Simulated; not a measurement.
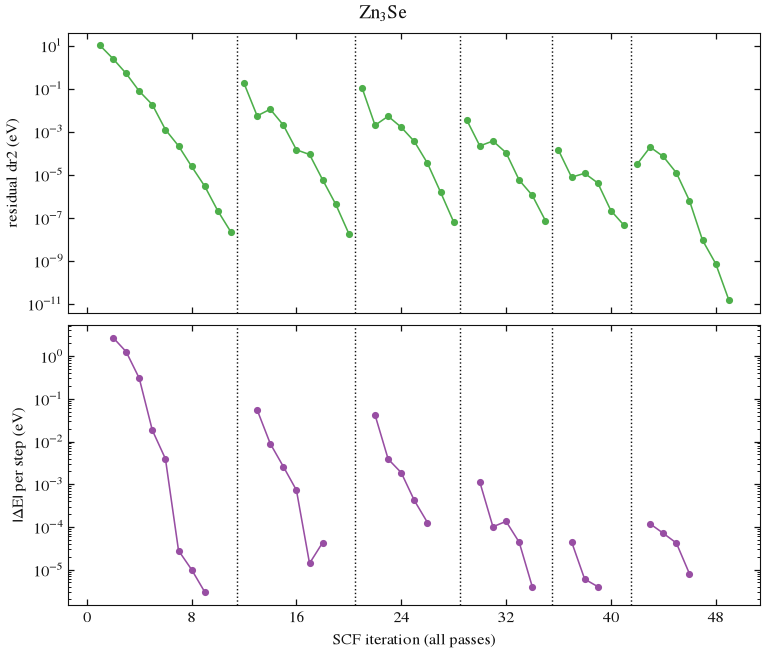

The plot shows the SCF iterations of a calculation: density residual dr2, step-to-step change of the Harris–Foulkes energy. Each stretch between dotted lines is the SCF of one geometry step of a relaxation. Energy differences below 3 × 10⁻⁶ eV aren't drawn. Pass 6 re-solves the same geometry on a plane-wave basis chosen afresh for the new cell.

Zn3Se (4 atoms in the cell), run with an electronic-structure code.

```
crystal:
  lattice:
    - [5.4204431768, 0.0, 0.0]
    - [0.0, 5.4204431768, 0.0]
    - [0.0, 0.0, 5.4204431768]
  atoms:
    - { symbol: Zn, position: [0.0, 0.5, 0.5] }
    - { symbol: Zn, position: [0.5, 0.0, 0.5] }
    - { symbol: Zn, position: [0.5, 0.5, 0.0] }
    - { symbol: Se, position: [0.5, 0.5, 0.5] }
basis:
  ecutwfc: 420
kpoints:
  mp_grid: { grid: [8, 8, 8] }
hamiltonian:
  xc: pbe
  hubbard: { sites: [{ species: Zn, l: p, u_eff: -5.0 }] }
scf:
  occupations: { method: gaussian, width: 0.1 }
  max_iter: 100
output:
  forces: true
  eigenvalues: true
  stress: true
relax:
  adjacent_minimum: "off"
  f_tol: 0.01
  max_steps: 80
  cell: { stress_tol: 0.05 }
```

Launched with:
```bash
dft run input.yaml --threads 1 --pin off --max-ram 2560MiB --backend cpu --events-out ev --progress --plain --runs-dir out
```

Q: Did the calculation converge?

A: The run converged; it took 49 iterations in all. There are 6 passes, of 11, 9, 8, 7, 6 and 8 iterations. In pass 1, the residual falls at every step. The first pass is the longest because it starts from scratch; later ones start from the previous geometry's density. The relaxation met its thresholds.

Q: Is anything amiss with this input?

A: The input holds a fault (an enormous or negative U). The SCF closed all the same, which doesn't make the results meaningful for the real system.

The run behind this (4 atoms in its input) took 76 s of wall time on one thread of Arm Neoverse V2, with a peak memory of 0.58 GiB. The host was shared, so the time is rough. The program was a development build.
